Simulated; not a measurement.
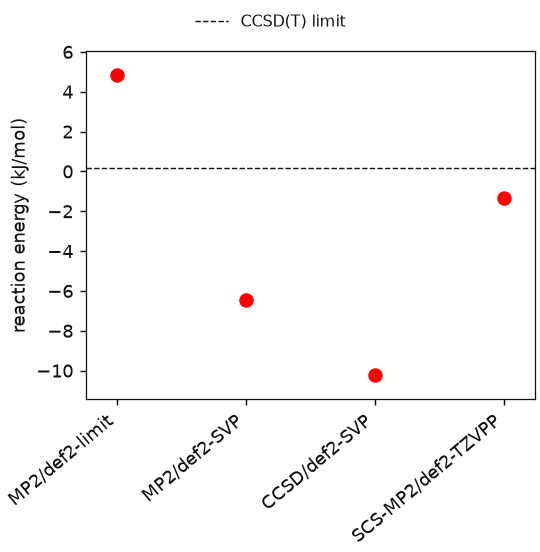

Electronic reaction energy of C₂H₄AlI ([I][Al]1[CH2][CH2]1) + HCl (Cl) → C₂H₄AlCl ([Cl][Al]1[CH2][CH2]1) + HI (I) (SMILES in brackets) at several levels (functionals in def2-TZVPP unless a basis is named), isolated molecules at PBE0-D4 triple-zeta geometries, minima by their frequencies, no zero-point or thermal terms. The line is frozen-core CCSD(T) at the basis limit (MP2 extrapolated from triple and quadruple zeta, plus CCSD(T) less MP2 in a smaller set). The distance of MP2/def2-SVP, CCSD/def2-SVP and SCS-MP2/def2-TZVPP to the limit includes basis error. Core potentials past Kr.

Q: Which level comes closest to the line (CCSD(T) limit), and which misses most?

A: Closest SCS-MP2/def2-TZVPP (−1.3 kJ/mol), against 0.2 kJ/mol; farthest CCSD/def2-SVP (−10.2 kJ/mol).

Q: What do zero-point energy and temperature add?

A: Zero-point change −2.4 kJ/mol; at 298.15 K and 1 bar the CCSD(T) limit plus thermal terms gives an enthalpy of reaction of −2.9 and a free energy of −2.8 kJ/mol (harmonic PBE0-D4 modes, ideal gas).

Note: outer-core shells are correlated without core-valence functions, which makes the correlated values less sure; spin-orbit coupling is left out, and with I it can shift these values.
